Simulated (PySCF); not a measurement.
Excited-state calculation of BBrO

The run: excited-state calculation of BBrO (Bromine Oxoborane), SMILES O=BBr. Method and program: TDDFT B3LYP/def2-SVPD, vertical, gas phase, core orbitals frozen in the response (PySCF 2.14.0).

The geometry comes from this level: PBE0-D3(BJ)/def2-SVP.

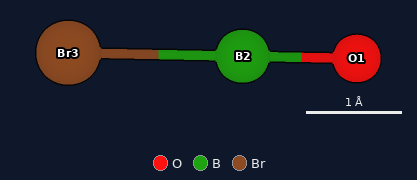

Figure 1. The structure (ball-and-stick view, seen at a tilt; atoms are numbered from 1 in the order of the input).

### Input file
```
{"job": {"kind": "uv", "xc": "B3LYP", "basis": "def2-SVPD", "ip": true}, "charge": 0, "multiplicity": 1}
O     -1.413282     0.058593    -0.001068
B     -0.208705     0.068141    -0.012983
Br     1.628557     0.081386    -0.030949
```

The first line tells a small driver script what to run in PySCF; the rest is the geometry in Å.

Machine: 1 CPU thread, shared host.

Launch command:
```bash
OMP_NUM_THREADS=1 python <driver script> task.json out
```

### Log
```
coarse grid: 17696 points
cycle   1  E = -2673.7959131933  dE = -6.242e-01  |g| = 8.720e-01  |ddm| = 2.653e+00
cycle   2  E = -2672.5448534254  dE =  1.251e+00  |g| = 2.474e+00  |ddm| = 2.352e+00
cycle   3  E = -2673.9548775511  dE = -1.410e+00  |g| = 6.747e-02  |ddm| = 1.827e+00
cycle   4  E = -2673.9558234761  dE = -9.459e-04  |g| = 3.761e-02  |ddm| = 1.366e-01
cycle   5  E = -2673.9560684829  dE = -2.450e-04  |g| = 1.185e-02  |ddm| = 5.121e-02
cycle   6  E = -2673.9561060581  dE = -3.758e-05  |g| = 3.527e-03  |ddm| = 1.616e-02
cycle   7  E = -2673.9561091477  dE = -3.090e-06  |g| = 6.218e-04  |ddm| = 4.046e-03
final grid: 35496 points
cycle   8  E = -2673.9560743869  dE =  2.844e-07  |g| = 1.353e-03  |ddm| = 1.546e-03
cycle   9  E = -2673.9560726893  dE =  1.698e-06  |g| = 3.229e-03  |ddm| = 3.167e-03
cycle  10  E = -2673.9560747489  dE = -2.060e-06  |g| = 1.188e-04  |ddm| = 2.198e-03
cycle  11  E = -2673.9560747508  dE = -1.834e-09  |g| = 4.472e-06  |ddm| = 1.247e-04
cycle  12  E = -2673.9560747508  dE = -1.364e-11  |g| = 2.585e-07  |ddm| = 6.850e-06
```

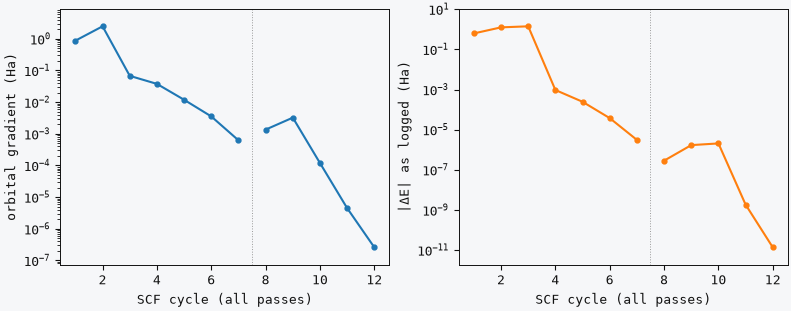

Figure 2. Convergence of the self-consistent field: orbital gradient and size of the energy change against the SCF cycle. The dotted line marks the change from a coarse to the final integration grid. The first 7 cycles use a coarse grid, the final grid takes over at cycle 8, and the field converges after 12 cycles in all.

```
converged SCF energy = -2673.9560747508

Static polarisability (au): isotropic 35.848, principal 29.193 29.193 49.160

Singlet excitations
state   eV       nm        f      main configurations
  1   7.1960    172.3   0.00295   H-1->L 0.98
  2   7.1960    172.3   0.00295   H->L 0.98
  3   7.5971    163.2   0.00000   H->L+1 0.48, H-1->L+2 0.48
  4   7.7438    160.1   0.00000   H->L+2 0.41, H-1->L+1 0.41, H-1->L+2 0.09
  5   7.7439    160.1   0.00000   H-1->L+2 0.41, H->L+1 0.40, H->L+2 0.09
  6   8.7785    141.2   0.06141   H-3->L 0.83
  7   8.7785    141.2   0.06142   H-2->L 0.83
  8   9.0117    137.6   0.00000   H-2->L+1 0.45, H-3->L+2 0.45
  9   9.0438    137.1   0.03794   H->L+3 0.85
 10   9.0438    137.1   0.03794   H-1->L+3 0.85

Triplet excitations (Tamm-Dancoff, eV): 6.7688 6.8387 6.8387 7.1335
Vertical ionisation energy (delta-SCF) = 12.1138 eV
```

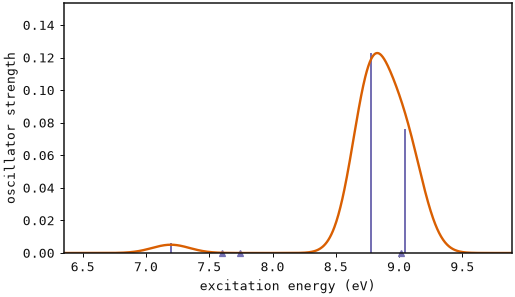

Figure 3. Computed excitations as sticks (degenerate states added up, dark ones marked on the axis), with a Gaussian envelope of 0.35 eV full width at half maximum, scaled to the tallest. Of the 10 states the lowest lies at 7.20 eV (f = 0.003); the strongest line is at 8.78 eV, or 141 nm (f = 0.123, summed over 2 states that lie within 0.004 eV).

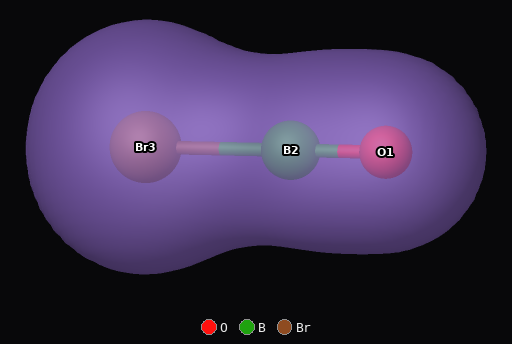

Figure 4. Isosurface of the total electron density at 0.1 e/Å³ (purple), seen from the side. At this value the surface is in one piece. On the grid the lowest density along these lines, outside the cores, is 2.5 e/Å³ (B–O, 1.20 Å) and 1 e/Å³ (B–Br, 1.84 Å).

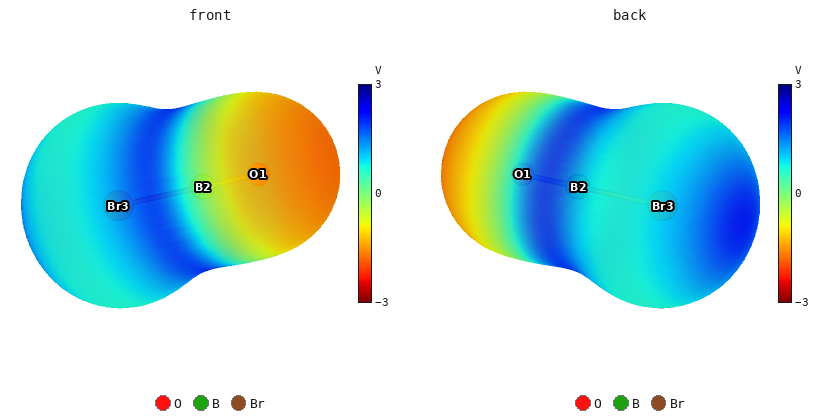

Figure 5. The electrostatic potential painted on the density surface at 0.004 e/bohr³, seen at a tilt and from behind; the colour scale runs from red (negative) to blue (positive).

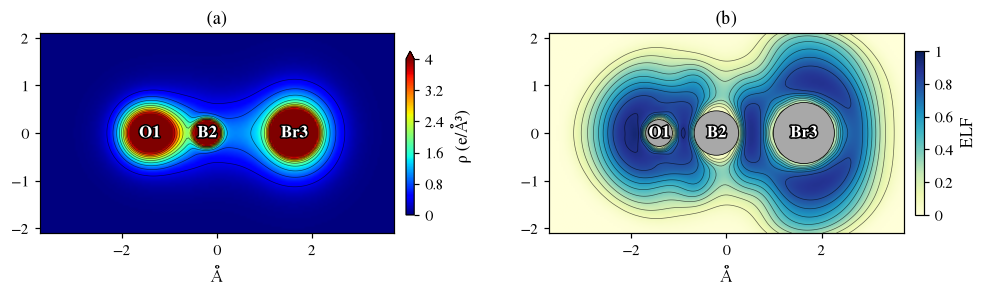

Figure 6. (a) total electron density; (b) ELF on a plane that holds the molecular axis. Grey discs, where drawn, cover atomic cores. The plane passes through O, B and Br nuclei. B–O (1.20 Å): ρ at the midpoint is about 3 e/Å³; the ELF peaks at about 0.90 between the atoms, which marks a polar covalent bond.

### Results in brief

| quantity | value |
| --- | --- |
| outcome | converged |
| total energy | −2673.956075 hartree |
| HOMO | −9.40 eV |
| LUMO | −1.04 eV |
| dipole moment | 3.05 D |
| mean polarisability | 35.85 a.u. |
| vertical ionisation energy | 12.11 eV |
| lowest singlet excitation | 7.20 eV |
| wall time | 5.7 s |
| peak memory | 0.36 GiB |

### Notes

Spin–orbit coupling is left out, which matters for the heavy atoms.

Hardware used: one thread of AMD EPYC 7R43. The machine was shared with other jobs.
